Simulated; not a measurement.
```xyz
9
charge 1, multiplicity 1
C    -0.7386    1.6633   -0.4468
Al   -1.2048   -0.3846    0.9302
C     0.5515   -1.3498    0.2183
F     0.4419   -2.3507   -0.5758
H    -0.0343    1.4611    0.3819
H    -1.5946    2.2456   -0.1142
H    -0.1490    2.2406   -1.1646
H     1.4016   -1.5430    0.9004
H    -1.0485    0.7635   -1.0096
```

Describe the molecule in this file.

The species is C₂H₅AlF⁺. Judged by distances it falls into 2 fragments: CH4, CHAlF. This geometry has C1 symmetry. Coordination, clear cases only: 1 C tetrahedral.

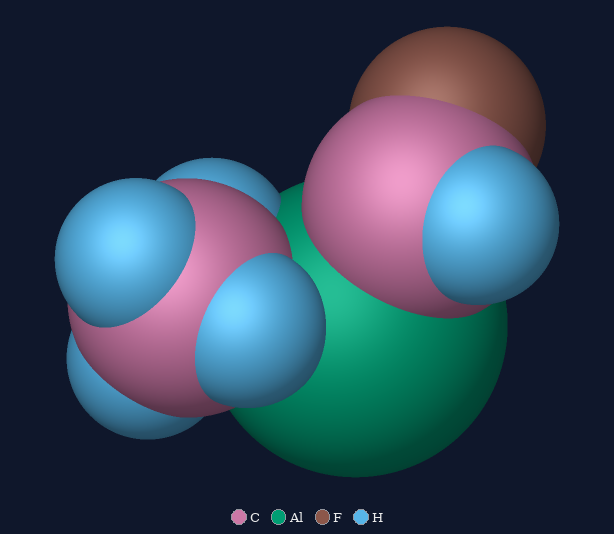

Source: calculation with the program.

The wB97M-V/def2-TZVPP run behind this (9 atoms in its input) took 11 s (wall time) on 2 threads of Arm Neoverse V2. The host was shared, so the time is rough. The program was a development build.
